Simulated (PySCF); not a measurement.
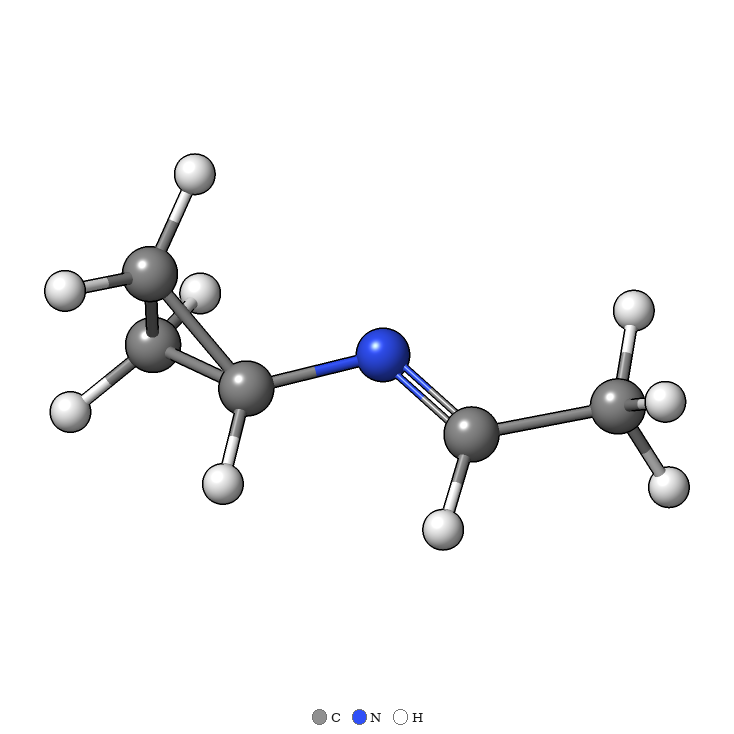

Simulated data, not a measurement (program: PySCF).

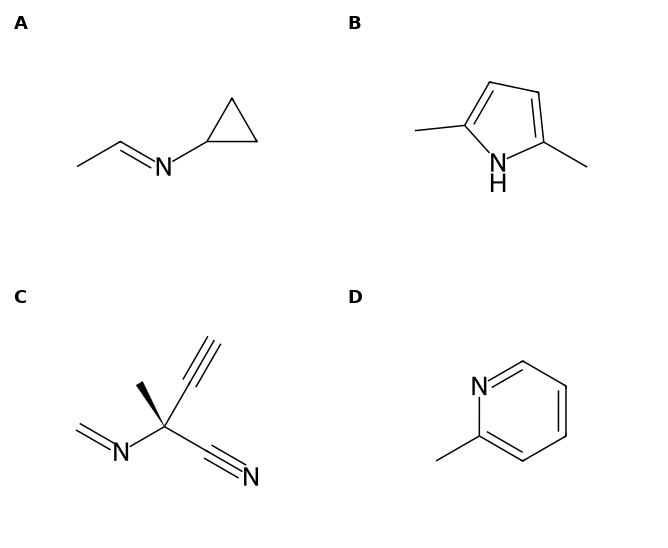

> Which structural formula matches the 3D model?

A, `C/C=N/C1CC1`.

Time and hardware: 4 timed runs behind this (inputs of 14 to 16 atoms) took 40 s to 1.8 min of wall time each, on one thread (processor not recorded).
